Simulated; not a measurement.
# A hypothetical structure for SrAl4Si2Rh

This structure for SrAl4Si2Rh is made up. Its elements were placed in a known structure type with a cell scaled to their sizes. What cell does the guess relax to, and how far off was it?

Main program and level: unnamed code; DFT, r2SCAN, plane-wave PAW, files of the set soft_1, scalar-relativistic, no spin, cell and ions relaxed at zero pressure; PAW set soft_1, in the first sound run; inputs show where later runs differ.

## (1) Starting point

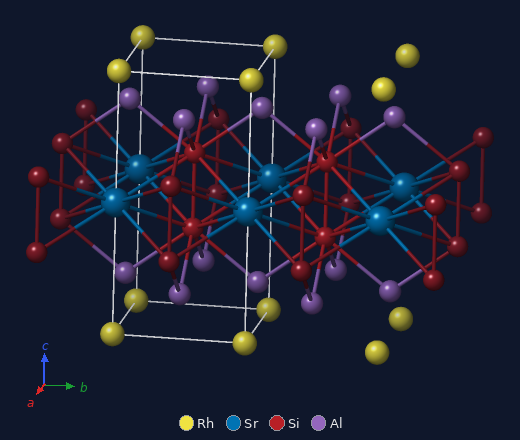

The starting structure, seen slightly off an axis (rhodium yellow, strontium blue, silicon red, aluminium purple). 1×2×1 cells are drawn. Some periodic images of atoms are drawn too.

## (2) Relaxing cell and atoms

The guess takes its coordinates from another compound and its volume from a rule, so the cell and any free coordinates are relaxed together.

input.yaml

```yaml
crystal:
  lattice:
    - [4.242, 0.0, 0.0]
    - [0.0, 4.242, 0.0]
    - [0.0, 0.0, 8.589]
  atoms:
    - { symbol: Rh, position: [0.0, 0.0, 0.0] }
    - { symbol: Sr, position: [0.0, 0.0, 0.5] }
    - { symbol: Si, position: [0.5, 0.5, 0.6433] }
    - { symbol: Si, position: [0.5, 0.5, 0.3567] }
    - { symbol: Al, position: [0.5, 0.0, 0.8309] }
    - { symbol: Al, position: [0.0, 0.5, 0.8309] }
    - { symbol: Al, position: [0.5, 0.0, 0.1691] }
    - { symbol: Al, position: [0.0, 0.5, 0.1691] }
kpoints:
  mp_grid: { grid: [6, 6, 3] }
scf:
  occupations: { method: fermi_dirac, width: 0.05 }
hamiltonian:
  xc: r2scan
  pseudopotentials: { kind: paw, paw: { folder: soft_1 } }
relax:
  f_tol: 0.015
  max_steps: 70
  cell: {}
output:
  forces: true
  stress: true
```

Run with:

```sh
$ dft run input.yaml --threads 4 --pin off --max-ram 10240MiB --backend cpu --events-out ev --progress --plain --runs-dir out
```

Numbers of over 12 decimals in the logs are rounded to 6 here.

Log:

```text
Engine: dft, aarch64-unknown-linux-gnu
Pseudopotentials: kind: paw
Pseudopotential: Rh, paw, valence charge 17, recommended cutoff 500 eV (meta_gga), soft_1/Rh.paw
Pseudopotential: Sr, paw, valence charge 10, recommended cutoff 500 eV (meta_gga), soft_1/Sr.paw
Pseudopotential: Si, paw, valence charge 4, recommended cutoff 500 eV (meta_gga), soft_1/Si.paw
Pseudopotential: Al, paw, valence charge 3, recommended cutoff 500 eV (meta_gga), soft_1/Al.paw
Functional definition: r2SCAN
  parameter k0 = 0.174
  parameter k1 = 0.065
  parameter a1 = 4.9479
  exchange = r2scan_x(k0 = k0, k1 = k1, a1 = a1)
  correlation = r2scan_c
Crystal: 8 atoms, lattice volume = 154.555 Å³
Basis set: ecut = 500 eV, 3903 PW (Γ), exchange–correlation on 128×128×256 points (64 copies of the dense FFT grid, shifted against one another)
Bands: 32, of which v1, the nominal top of the filled ones, is band 24 counted from 1 (23 counted from 0)
Symmetry: 16 space group operations
Space group: P4/mmm (ITA 123), of the structure as read, at distance tolerance 5.4e-5 Å
k-points: 20 of 108
Non-local potential: Rh, projectors of the file, l = 0: 3, l = 1: 2, l = 2: 2, l = 3: 1
Non-local potential: Sr, projectors of the file, l = 0: 3, l = 1: 2, l = 2: 2
Non-local potential: Si, projectors of the file, l = 0: 2, l = 1: 2, l = 2: 1
Non-local potential: Al, projectors of the file, l = 0: 2, l = 1: 2, l = 2: 1
PAW form: soft (Blöchl's): semilocal exchange-correlation on the pseudo side does not see the compensation charge
PAW frozen core: Rh, regenerated for the run's functional (the file was generated under x = pbe(κ = 0.804, μ = 0.219515), c = pbe(β = 0.066725))
PAW frozen core: Sr, regenerated for the run's functional (the file was generated under x = pbe(κ = 0.804, μ = 0.219515), c = pbe(β = 0.066725))
PAW frozen core: Si, regenerated for the run's functional (the file was generated under x = pbe(κ = 0.804, μ = 0.219515), c = pbe(β = 0.066725))
PAW frozen core: Al, regenerated for the run's functional (the file was generated under x = pbe(κ = 0.804, μ = 0.219515), c = pbe(β = 0.066725))
PAW one-centre angular grid: Rh, 590 points (default); XC on 160 Gauss nodes
PAW one-centre angular grid: Sr, 302 points (default); XC on 160 Gauss nodes
PAW one-centre angular grid: Si, 302 points (default); XC on 160 Gauss nodes
PAW one-centre angular grid: Al, 302 points (default); XC on 160 Gauss nodes
Initial density: superposition of atomic densities (chi_scale 0.1, normalization cell, long waves kept (reshape's long-wave potential 0.34 eV rms))
Initial wavefunctions: pseudopotential atomic-orbital guess
Functional: x = r2scan, c = r2scan; τ floored in thin density (d = 2e-4 eV/Å³)
SCF iter   1: F=—  HF=-13425.615491 eV  |F-HF|=—  |Δ(HF+E_count)|=         —  Δρ=1.88e-1  dr2=1.95e2  dr2_τ=3.79e0  ethr=3.10e-3  ⟨swp⟩=11.9  Hψ=4438  notcnv=0
preconditioner: auto → Kerker (q_TF=auto, 2.237 Å⁻¹)  [metal: Δε(μ)=0.018 eV  Ē_g=6.157 eV  σ=0.050 eV  W_gap=0.09  n_scr=38 (ndim 8)  ℏωp=16.6 eV  f_vac=0.000  D(μ)=7.44/eV (n_scr^D=56)]
SCF iter   2: F=—  HF=-13421.070270 eV  |F-HF|=—  |Δ(HF+E_count)|=    4.55e0  Δρ=1.26e-1  dr2=3.57e1  dr2_τ=8.39e0  ethr=3.10e-3  ⟨swp⟩=5.1  Hψ=2114  notcnv=0  defer=11
SCF iter   3: F=—  HF=-13415.782225 eV  |F-HF|=—  |Δ(HF+E_count)|=    5.29e0  Δρ=4.32e-2  dr2=6.52e0  dr2_τ=1.51e-1  ethr=3.10e-3  ⟨swp⟩=3.1  Hψ=1657  notcnv=0  defer=39
SCF iter   4: F=—  HF=-13415.142100 eV  |F-HF|=—  |Δ(HF+E_count)|=   6.40e-1  Δρ=3.48e-2  dr2=5.06e0  dr2_τ=2.04e-1  ethr=3.10e-3  ⟨swp⟩=3.3  Hψ=1544  notcnv=0  defer=32
SCF iter   5: F=—  HF=-13414.759910 eV  |F-HF|=—  |Δ(HF+E_count)|=   3.82e-1  Δρ=9.78e-3  dr2=6.24e-1  dr2_τ=2.37e-3  ethr=3.10e-3  ⟨swp⟩=3.2  Hψ=1108  notcnv=0  defer=29
SCF iter   6: F=—  HF=-13414.713254 eV  |F-HF|=—  |Δ(HF+E_count)|=   4.67e-2  Δρ=5.21e-3  dr2=1.70e-1  dr2_τ=2.48e-3  ethr=1.33e-3  ⟨swp⟩=2.4  Hψ=709  notcnv=0  defer=29
SCF iter   7: F=—  HF=-13414.699618 eV  |F-HF|=—  |Δ(HF+E_count)|=   1.36e-2  Δρ=2.38e-3  dr2=3.08e-2  dr2_τ=5.37e-4  ethr=3.62e-4  ⟨swp⟩=2.6  Hψ=781  notcnv=0  defer=31
SCF iter   8: F=—  HF=-13414.696750 eV  |F-HF|=—  |Δ(HF+E_count)|=   2.87e-3  Δρ=5.04e-4  dr2=1.24e-3  dr2_τ=2.08e-5  ethr=6.55e-5  ⟨swp⟩=1.6  Hψ=708  notcnv=0  defer=11
automatic band count: iteration 8 solves 31 bands in place of 32: the levels show a gap, and the empty bands left out lie too high to hold charge; the band table lists the bands solved (type scf.n_extra_bands for more)
SCF iter   9: F=—  HF=-13414.696744 eV  |F-HF|=—  |Δ(HF+E_count)|=   5.71e-6  Δρ=1.32e-4  dr2=1.09e-4  dr2_τ=1.66e-6  ethr=2.64e-6  ⟨swp⟩=2.0  Hψ=742  notcnv=0  defer=11
SCF iter  10: F=—  HF=-13414.696738 eV  |F-HF|=—  |Δ(HF+E_count)|=   5.88e-6  Δρ=2.89e-5  dr2=1.77e-6  dr2_τ=1.06e-7  ethr=2.32e-7  ⟨swp⟩=2.0  Hψ=742  notcnv=0  defer=11
SCF iter  11: F=—  HF=-13414.696882 eV  |F-HF|=—  |Δ(HF+E_count)|=   1.44e-4  Δρ=8.99e-6  dr2=2.23e-7  dr2_τ=1.45e-8  ethr=3.76e-9  ⟨swp⟩=2.8  Hψ=1057  notcnv=0  defer=11
SCF iter  12: F=-13414.696882 eV  HF=-13414.696882 eV  |F-HF|=6.48e-10  |Δ(HF+E_count)|=   1.03e-8  Δρ=1.42e-6  dr2=4.14e-9  dr2_τ=5.95e-10  ethr=2.13e-10  ⟨swp⟩=5.0  Hψ=2172  notcnv=0
SCF 1 converged in 12 iterations: F = -13414.696882 eV  dr2 = 4.14e-9
  greatest PAW one-centre occupation: 1.001 electrons in one spin orbital (limit 2), on the Rh atom at site 0 (counted from 0), in its partial waves of l = 0
relax step   1: F+E_penalty+E_count = -13414.69688244 eV  Δ(F+E_penalty+E_count) = +0.000e0 eV  max|allowed force component| = 4.175e-1 eV/Å  Δτ_max = 0.0000 Å  P = -4.831 GPa  Ω = 154.555 Å³  (12 SCF iters, dr2 threshold 1.00e-7 eV, accepted)
Crystal: 8 atoms, lattice volume = 145.594 Å³
Basis set: ecut = 500 eV, 3709 PW (Γ), exchange–correlation on 128×128×256 points (64 copies of the dense FFT grid, shifted against one another)
Initial density: handed on by an earlier stage of this run
Initial wavefunctions: those handed on with the density
iter 1 solved again at ethr=1.61e-4 eV; its pass at ethr=3.10e-3 eV (dr2=7.55e-2 eV) is discarded
SCF iter   1: F=—  HF=-13414.714792 eV  |F-HF|=—  |Δ(HF+E_count)|=         —  Δρ=6.41e-3  dr2=7.95e-2  dr2_τ=1.31e-1  ethr=1.61e-4  ⟨swp⟩=2.0  Hψ=3837  notcnv=0
automatic band count: iteration 1 solves 29 bands in place of 32: the levels show a gap, and the empty bands left out lie too high to hold charge; the band table lists the bands solved (type scf.n_extra_bands for more)
preconditioner: auto → Kerker (q_TF=auto, 2.260 Å⁻¹)  [metal: Δε(μ)=0.128 eV  Ē_g=8.695 eV  σ=0.050 eV  W_gap=0.47  n_scr=36 (ndim 8)  ℏωp=18.7 eV  f_vac=0.000  D(μ)=2.21/eV (n_scr^D=8)]
SCF iter   2: F=—  HF=-13414.849291 eV  |F-HF|=—  |Δ(HF+E_count)|=   1.34e-1  Δρ=3.71e-3  dr2=2.20e-2  dr2_τ=4.54e-3  ethr=1.61e-4  ⟨swp⟩=9.5  Hψ=2877  notcnv=0  defer=30
automatic band count: iteration 2 solves 32 bands in place of 29: the levels no longer show a gap clear of their residuals, so the SCF keeps every band
SCF iter   3: F=—  HF=-13414.848166 eV  |F-HF|=—  |Δ(HF+E_count)|=   1.13e-3  Δρ=1.96e-3  dr2=5.51e-3  dr2_τ=1.25e-4  ethr=4.68e-5  ⟨swp⟩=1.3  Hψ=806  notcnv=0  defer=30
SCF iter   4: F=—  HF=-13414.848867 eV  |F-HF|=—  |Δ(HF+E_count)|=   7.01e-4  Δρ=5.58e-4  dr2=7.66e-4  dr2_τ=3.24e-5  ethr=1.17e-5  ⟨swp⟩=2.5  Hψ=965  notcnv=0  defer=30
SCF iter   5: F=—  HF=-13414.848996 eV  |F-HF|=—  |Δ(HF+E_count)|=   1.29e-4  Δρ=1.50e-4  dr2=7.29e-5  dr2_τ=1.72e-6  ethr=1.63e-6  ⟨swp⟩=2.2  Hψ=867  notcnv=0  defer=30
SCF iter   6: F=—  HF=-13414.848995 eV  |F-HF|=—  |Δ(HF+E_count)|=   3.96e-7  Δρ=4.27e-5  dr2=7.96e-6  dr2_τ=2.73e-7  ethr=1.55e-7  ⟨swp⟩=2.0  Hψ=858  notcnv=0  defer=30
SCF iter   7: F=—  HF=-13414.848995 eV  |F-HF|=—  |Δ(HF+E_count)|=   1.89e-7  Δρ=1.51e-5  dr2=8.25e-7  dr2_τ=1.61e-8  ethr=1.69e-8  ⟨swp⟩=2.5  Hψ=888  notcnv=0  defer=30
SCF iter   8: F=-13414.848995 eV  HF=-13414.848995 eV  |F-HF|=4.28e-8  |Δ(HF+E_count)|=   3.68e-8  Δρ=4.28e-6  dr2=5.92e-8  dr2_τ=1.84e-9  ethr=1.70e-9  ⟨swp⟩=4.2  Hψ=2012  notcnv=0
SCF 2 converged in 8 iterations: F = -13414.848995 eV  dr2 = 5.92e-8
relax step   2: F+E_penalty+E_count = -13414.84899509 eV  Δ(F+E_penalty+E_count) = -1.521e-1 eV  max|allowed force component| = 3.097e-1 eV/Å  Δτ_max = 0.0539 Å  P = +1.383 GPa  Ω = 145.594 Å³  energy of the carried Pulay correction = +6.995e-4 eV  (8 SCF iters, dr2 threshold 8.00e-7 eV, accepted)
Crystal: 8 atoms, lattice volume = 147.062 Å³
Basis set: ecut = 500 eV, 3727 PW (Γ), exchange–correlation on 128×128×256 points (64 copies of the dense FFT grid, shifted against one another)
iter 1 solved again at ethr=3.09e-5 eV; its pass at ethr=3.10e-3 eV (dr2=1.45e-2 eV) is discarded
SCF iter   1: F=—  HF=-13414.866508 eV  |F-HF|=—  |Δ(HF+E_count)|=         —  Δρ=1.80e-3  dr2=1.38e-2  dr2_τ=9.05e-3  ethr=3.09e-5  ⟨swp⟩=1.4  Hψ=3471  notcnv=0
automatic band count: iteration 1 solves 29 bands in place of 32: the levels show a gap, and the empty bands left out lie too high to hold charge; the band table lists the bands solved (type scf.n_extra_bands for more)
preconditioner: auto → Kerker (q_TF=auto, 2.256 Å⁻¹)  [metal: Δε(μ)=0.085 eV  Ē_g=8.624 eV  σ=0.050 eV  W_gap=0.40  n_scr=36 (ndim 8)  ℏωp=18.6 eV  f_vac=0.000  D(μ)=2.36/eV (n_scr^D=16)]
SCF iter   2: F=—  HF=-13414.876576 eV  |F-HF|=—  |Δ(HF+E_count)|=   1.01e-2  Δρ=1.12e-3  dr2=5.92e-3  dr2_τ=4.76e-5  ethr=2.94e-5  ⟨swp⟩=9.6  Hψ=2530  notcnv=0  defer=33
automatic band count: iteration 2 solves 32 bands in place of 29: the levels no longer show a gap clear of their residuals, so the SCF keeps every band
SCF iter   3: F=—  HF=-13414.876367 eV  |F-HF|=—  |Δ(HF+E_count)|=   2.09e-4  Δρ=9.30e-4  dr2=1.68e-3  dr2_τ=2.02e-4  ethr=1.26e-5  ⟨swp⟩=1.2  Hψ=806  notcnv=0  defer=33
SCF iter   4: F=—  HF=-13414.876153 eV  |F-HF|=—  |Δ(HF+E_count)|=   2.13e-4  Δρ=1.37e-4  dr2=5.48e-5  dr2_τ=4.11e-6  ethr=3.58e-6  ⟨swp⟩=2.0  Hψ=781  notcnv=0  defer=33
SCF iter   5: F=—  HF=-13414.876289 eV  |F-HF|=—  |Δ(HF+E_count)|=   1.35e-4  Δρ=6.22e-5  dr2=1.19e-5  dr2_τ=2.89e-7  ethr=1.17e-7  ⟨swp⟩=2.3  Hψ=799  notcnv=0  defer=33
SCF iter   6: F=-13414.876289 eV  HF=-13414.876289 eV  |F-HF|=3.29e-8  |Δ(HF+E_count)|=   8.15e-7  Δρ=1.54e-5  dr2=6.38e-7  dr2_τ=1.90e-8  ethr=1.70e-9  ⟨swp⟩=4.0  Hψ=2751  notcnv=0
SCF 3 converged in 6 iterations: F = -13414.876289 eV  dr2 = 6.38e-7
relax step   3: F+E_penalty+E_count = -13414.87628938 eV  Δ(F+E_penalty+E_count) = -2.729e-2 eV  max|allowed force component| = 4.212e-2 eV/Å  Δτ_max = 0.0275 Å  P = -0.117 GPa  Ω = 147.062 Å³  energy of the carried Pulay correction = +5.821e-4 eV  (6 SCF iters, dr2 threshold 8.00e-7 eV, accepted)
Crystal: 8 atoms, lattice volume = 147.026 Å³
Basis set: ecut = 500 eV, 3719 PW (Γ), exchange–correlation on 128×128×256 points (64 copies of the dense FFT grid, shifted against one another)
iter 1 solved again at ethr=8.73e-7 eV; its pass at ethr=3.10e-3 eV (dr2=4.10e-4 eV) is discarded
SCF iter   1: F=—  HF=-13414.876929 eV  |F-HF|=—  |Δ(HF+E_count)|=         —  Δρ=2.83e-4  dr2=4.01e-4  dr2_τ=4.47e-4  ethr=8.73e-7  ⟨swp⟩=3.2  Hψ=3805  notcnv=0
preconditioner: auto → Kerker (q_TF=auto, 2.256 Å⁻¹)  [metal: Δε(μ)=0.056 eV  Ē_g=9.402 eV  σ=0.050 eV  W_gap=0.27  n_scr=36 (ndim 8)  ℏωp=18.6 eV  f_vac=0.000  D(μ)=2.23/eV (n_scr^D=8)]
SCF iter   2: F=—  HF=-13414.877361 eV  |F-HF|=—  |Δ(HF+E_count)|=   4.32e-4  Δρ=1.88e-4  dr2=1.32e-4  dr2_τ=2.16e-6  ethr=8.54e-7  ⟨swp⟩=2.5  Hψ=968  notcnv=0
SCF iter   3: F=—  HF=-13414.877356 eV  |F-HF|=—  |Δ(HF+E_count)|=   4.96e-6  Δρ=1.49e-4  dr2=6.87e-5  dr2_τ=6.23e-6  ethr=2.81e-7  ⟨swp⟩=2.1  Hψ=878  notcnv=0
SCF iter   4: F=—  HF=-13414.877349 eV  |F-HF|=—  |Δ(HF+E_count)|=   6.87e-6  Δρ=3.11e-5  dr2=1.63e-6  dr2_τ=1.62e-7  ethr=1.46e-7  ⟨swp⟩=2.1  Hψ=792  notcnv=0
SCF iter   5: F=-13414.877350 eV  HF=-13414.877350 eV  |F-HF|=2.51e-9  |Δ(HF+E_count)|=   3.31e-7  Δρ=1.51e-5  dr2=4.77e-7  dr2_τ=1.46e-8  ethr=1.52e-9  ⟨swp⟩=5.0  Hψ=2181  notcnv=0
SCF 4 converged in 5 iterations: F = -13414.877350 eV  dr2 = 4.77e-7
relax step   4: F+E_penalty+E_count = -13414.87734976 eV  Δ(F+E_penalty+E_count) = -1.060e-3 eV  max|allowed force component| = 2.135e-2 eV/Å  Δτ_max = 0.0023 Å  P = -0.050 GPa  Ω = 147.026 Å³  energy of the carried Pulay correction = +5.850e-4 eV  (5 SCF iters, dr2 threshold 7.16e-7 eV, accepted)
Crystal: 8 atoms, lattice volume = 146.940 Å³
iter 1 solved again at ethr=9.82e-8 eV; its pass at ethr=3.10e-3 eV (dr2=4.61e-5 eV) is discarded
SCF iter   1: F=—  HF=-13414.877254 eV  |F-HF|=—  |Δ(HF+E_count)|=         —  Δρ=9.06e-5  dr2=4.85e-5  dr2_τ=1.11e-5  ethr=9.82e-8  ⟨swp⟩=2.9  Hψ=3336  notcnv=0
preconditioner: auto → Kerker (q_TF=auto, 2.256 Å⁻¹)  [metal: Δε(μ)=0.058 eV  Ē_g=9.403 eV  σ=0.050 eV  W_gap=0.28  n_scr=36 (ndim 8)  ℏωp=18.6 eV  f_vac=0.000  D(μ)=2.26/eV (n_scr^D=8)]
SCF iter   2: F=—  HF=-13414.877271 eV  |F-HF|=—  |Δ(HF+E_count)|=   1.62e-5  Δρ=5.33e-5  dr2=1.14e-5  dr2_τ=8.20e-7  ethr=9.82e-8  ⟨swp⟩=2.5  Hψ=1004  notcnv=0
SCF iter   3: F=—  HF=-13414.877401 eV  |F-HF|=—  |Δ(HF+E_count)|=   1.30e-4  Δρ=2.62e-5  dr2=5.07e-6  dr2_τ=1.50e-7  ethr=2.42e-8  ⟨swp⟩=2.0  Hψ=765  notcnv=0
SCF iter   4: F=—  HF=-13414.877400 eV  |F-HF|=—  |Δ(HF+E_count)|=   5.69e-7  Δρ=7.45e-6  dr2=1.63e-7  dr2_τ=2.07e-9  ethr=1.08e-8  ⟨swp⟩=1.9  Hψ=718  notcnv=0
SCF iter   5: F=-13414.877400 eV  HF=-13414.877400 eV  |F-HF|=1.35e-8  |Δ(HF+E_count)|=   8.62e-9  Δρ=3.09e-6  dr2=2.48e-8  dr2_τ=8.35e-10  ethr=6.06e-11  ⟨swp⟩=5.5  Hψ=2378  notcnv=0
SCF 5 converged in 5 iterations: F = -13414.877400 eV  dr2 = 2.48e-8
relax step   5: F+E_penalty+E_count = -13414.87740044 eV  Δ(F+E_penalty+E_count) = -5.069e-5 eV  max|allowed force component| = 1.168e-3 eV/Å  Δτ_max = 0.0011 Å  P = +0.015 GPa  Ω = 146.940 Å³  energy of the carried Pulay correction = +5.918e-4 eV  (5 SCF iters, dr2 threshold 2.85e-8 eV, accepted)
Initial wavefunctions: pseudopotential atomic-orbital guess (no wavefunctions were taken with the density)
iter 1 solved again at ethr=1.60e-5 eV; its pass at ethr=3.10e-3 eV (dr2=7.54e-3 eV) is discarded
SCF iter   1: F=—  HF=-13414.876661 eV  |F-HF|=—  |Δ(HF+E_count)|=         —  Δρ=3.83e-5  dr2=4.34e-7  dr2_τ=2.15e-6  ethr=1.60e-5  ⟨swp⟩=3.0  Hψ=5381  notcnv=0
eigensolver tolerance schedule: the retry pair's looser diagonalisation over-reported the residual by 17381.39 of it (diagonalisation noise at an unbounded share of the residual, at the tolerance the schedule requests for it); recorded, not acted on — ethr = c·dr2/N_el stays at c = 1.0e-1
preconditioner: auto → Kerker (q_TF=auto, 2.256 Å⁻¹)  [metal: Δε(μ)=0.057 eV  Ē_g=9.403 eV  σ=0.050 eV  W_gap=0.27  n_scr=36 (ndim 8)  ℏωp=18.6 eV  f_vac=0.000  D(μ)=2.25/eV (n_scr^D=8)]
SCF iter   2: F=—  HF=-13414.876815 eV  |F-HF|=—  |Δ(HF+E_count)|=   1.54e-4  Δρ=2.01e-5  dr2=1.76e-7  dr2_τ=5.83e-8  ethr=9.23e-10  ⟨swp⟩=4.0  Hψ=1742  notcnv=0
SCF iter   3: F=—  HF=-13414.876815 eV  |F-HF|=—  |Δ(HF+E_count)|=   3.76e-7  Δρ=1.04e-5  dr2=3.74e-8  dr2_τ=1.79e-8  ethr=3.74e-10  ⟨swp⟩=2.1  Hψ=891  notcnv=0
SCF iter   4: F=—  HF=-13414.876815 eV  |F-HF|=—  |Δ(HF+E_count)|=   1.24e-7  Δρ=4.11e-6  dr2=1.35e-8  dr2_τ=2.79e-9  ethr=7.96e-11  ⟨swp⟩=2.0  Hψ=1062  notcnv=0
SCF iter   5: F=—  HF=-13414.876815 eV  |F-HF|=—  |Δ(HF+E_count)|=   1.82e-8  Δρ=1.65e-6  dr2=3.68e-9  dr2_τ=3.10e-10  ethr=2.88e-11  ⟨swp⟩=2.4  Hψ=955  notcnv=0
SCF iter   6: F=—  HF=-13414.876815 eV  |F-HF|=—  |Δ(HF+E_count)|=   2.62e-9  Δρ=4.63e-7  dr2=5.89e-10  dr2_τ=1.57e-11  ethr=7.83e-12  ⟨swp⟩=2.8  Hψ=992  notcnv=0
SCF iter   7: F=-13414.876815 eV  HF=-13414.876815 eV  |F-HF|=2.91e-11  |Δ(HF+E_count)|=  2.18e-11  Δρ=1.05e-7  dr2=3.67e-11  dr2_τ=7.89e-13  ethr=1.00e-12  ⟨swp⟩=3.8  Hψ=2678  notcnv=0
SCF 6 converged in 7 iterations: F = -13414.876815 eV  dr2 = 3.67e-11
relax step   6: F+E_penalty+E_count = -13414.87681539 eV  Δ(F+E_penalty+E_count) = +5.851e-4 eV  max|allowed force component| = 1.153e-3 eV/Å  Δτ_max = 0.0000 Å  P = +0.015 GPa  Ω = 146.940 Å³  stress off target by 1.65e-2 GPa  SCF on the basis re-selected at this cell (its energy is not comparable with the rows above)  (7 SCF iters)
basis re-selected at this cell: Δ(F+E_penalty+E_count) = +5.851e-4 eV, ΔP = -0.000 GPa vs the last step (what re-selecting the basis moved, of the pressure what is left beyond the Pulay correction that the steps carried, after the strain that the cell walked since its last selection, with what the two solves' SCF thresholds leave and, on support functions, any second-order correction that the steps lacked; it is no m [...]
SCF converged after 7 iterations
Free energy (F): -13414.876815 eV
Harris-Foulkes:  -13414.876815 eV  (|F-HF|=2.91e-11)
Internal energy: -13414.858829 eV  (E = F + TS)
E sigma→0 (E₀):  -13414.867822 eV
Entropy (-TS):   -0.017987 eV (-2.248 meV/atom)
Fermi energy:    9.478751 eV
--- Per-component energies (eV) ---
  E_band       = -319.574175
  E_kinetic    = 950.594386
  E_local      = -3838.635903  (includes V_loc(G=0)·N_el)
  E_nonlocal   = 611.021919
  E_hartree    = 1481.624356
  E_xc         = -608.684437
  E_vxc        = -686.427453  (∫ρ·V_xc dr)
  E_paw        = -9271.173794  (= ΣΔE_a)
  E_vpaw       = -357.727334  (= ΣTr[D̂ρ^β])
  E_aug_tail   = -0.000028  (compensation charges beyond the density's cutoff)
  E_vtau       = 38.351476  (kinetic-family band-sum trace: ∫τ·v_τ [+ j·A + Jᵃ·Aᵃ] dr)
  E_ewald      = -2738.696038
  E_core_change = -0.909290  (= ΣΔE_core)
  E_smearing   = -0.017987  (= −TS)
  E_closure    = -0.000000  (closes the sum)
  Σ components = -13414.876815   (vs F -13414.876815, Δ=0.00e0)
--- Forces (eV/Å), atoms counted from 1 ---
  atom   1  Rh    -0.00000000    -0.00000000     0.00000000
  atom   2  Sr    -0.00000000    -0.00000000     0.00000000
  atom   3  Si     0.00000000     0.00000000    -0.00099187
  atom   4  Si     0.00000000     0.00000000     0.00099187
  atom   5  Al     0.00000000     0.00000000    -0.00115256
  atom   6  Al    -0.00000000     0.00000000    -0.00115256
  atom   7  Al     0.00000000     0.00000000     0.00115256
  atom   8  Al    -0.00000000     0.00000000     0.00115256
  max |Σ_I F_I| component: 1.39e-17 eV/Å
--- Stress (GPa, compression-positive) ---
        0.016539       0.000000       0.000000
        0.000000       0.016539       0.000000
        0.000000       0.000000       0.012501
  P = ⅓ Tr σ = 0.0152 GPa (0.152 kbar)
--- Relaxed structure (5 steps of the walk, 5 accepted, 1 SCFs on fresh bases) ---
  F+E_penalty+E_count = -13414.87681539 eV   max|allowed force component| = 1.153e-3 eV/Å   (the final SCF, on the basis selected at the relaxed cell)
  cell:  # Å, volume = 146.9400 Å³
    - [4.210034, 0, 0.0]
    - [0, 4.210034, 0.0]
    - [0.0, 0.0, 8.290274]
  atoms:
    - { symbol: Rh, position: [0, 0, 0] }
    - { symbol: Sr, position: [0, 0, 0.5] }
    - { symbol: Si, position: [0.5, 0.5, 0.644811] }
    - { symbol: Si, position: [0.5, 0.5, 0.355189] }
    - { symbol: Al, position: [0.5, 0, 0.834306] }
    - { symbol: Al, position: [0, 0.5, 0.834306] }
    - { symbol: Al, position: [0.5, 0, 0.165694] }
    - { symbol: Al, position: [0, 0.5, 0.165694] }
```

It took 19 s on 4 threads of Arm Neoverse V2, shared host; peak memory 0.75 GiB.

(Part 1 of 2 ends here.)

[Logs are printed without paths, hosts, clocks, repeated set-up lines and the standing remarks that a program may print on its own settings, such as how far it seeks lower states.]

[Hosts, paths, dates, database ids (printed as entryN), source tags and the programs' standing remarks are cut or masked in the printed files.]
